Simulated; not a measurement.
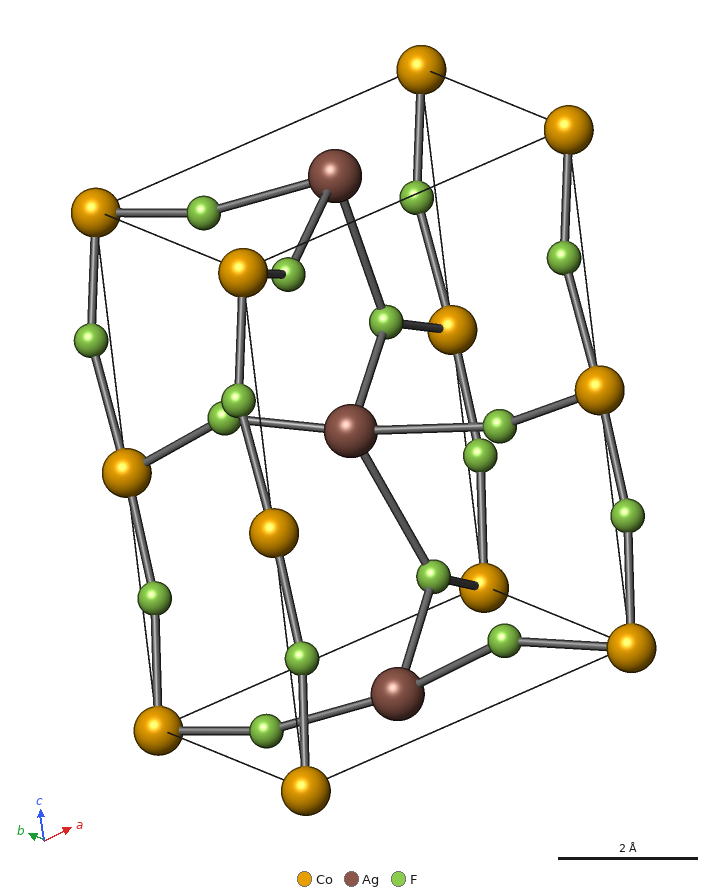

The structure above is drawn in ball-and-stick style and viewed slightly off an axis. The parallelepiped is the simulation cell.

```
CELL_PARAMETERS angstrom
3.68318 3.86426 0.00489
3.64038 -3.82345 0.01184
3.30456 0.02466 -6.81907
ATOMIC_POSITIONS crystal
Co 0.00183 0.99834 0.99482
Co 0.00091 0.99992 0.49243
Ag 0.51786 0.52194 0.97870
Ag 0.47605 0.52667 0.49728
F 0.95206 0.02064 0.75903
F 0.03312 0.98799 0.24261
F 0.73211 0.68908 0.12678
F 0.70429 0.73880 0.62007
F 0.24560 0.27491 0.89225
F 0.19975 0.73949 0.57372
F 0.22628 0.77742 0.95790
F 0.80412 0.26243 0.44700
F 0.73477 0.24309 0.05419
```

Results below were computed with an electronic-structure code, DFT, PAW plane waves, r2SCAN+U; the settings were a cutoff energy of 500 eV, k-grid 4×4×3, Gaussian smearing of 0.07 eV, U_eff = 6.02 eV on Co d, collinear spins.

**Which magnetic order comes out?**

In the lowest state found: ferrimagnetic (within this cell). Site moments: 1 Co +3.0 μB, 1 Co −3.1 μB and 1 Ag +0.5 μB. The net spin moment of the whole cell is 1.0 μB, including what lies between the atoms and on sites without an arrow.

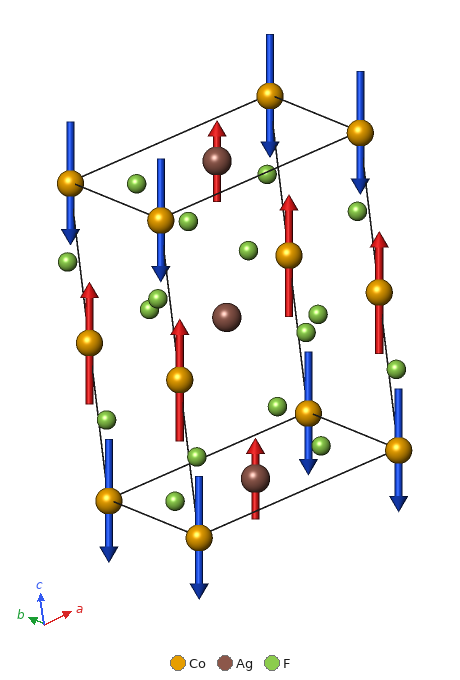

Arrows are the site magnetic moments above 0.25 μB (those induced on non-metal atoms are left out); longer means larger, and red and blue are up and down (without spin-orbit coupling the axis itself is arbitrary).

Note that this is a known structure type with a point defect put in, with the atoms shaken, and that it hasn't been relaxed. An electronic-structure calculation with the program was run on it.

At this level of theory the cell isn't at rest (compressed, at 7 GPa), so its distances can differ from those at equilibrium, the more so the softer the solid, and its magnetic state may change on relaxation.

The run behind this (13 atoms in its input) took 7.8 min on 2 threads (processor not recorded). The program was a development build.
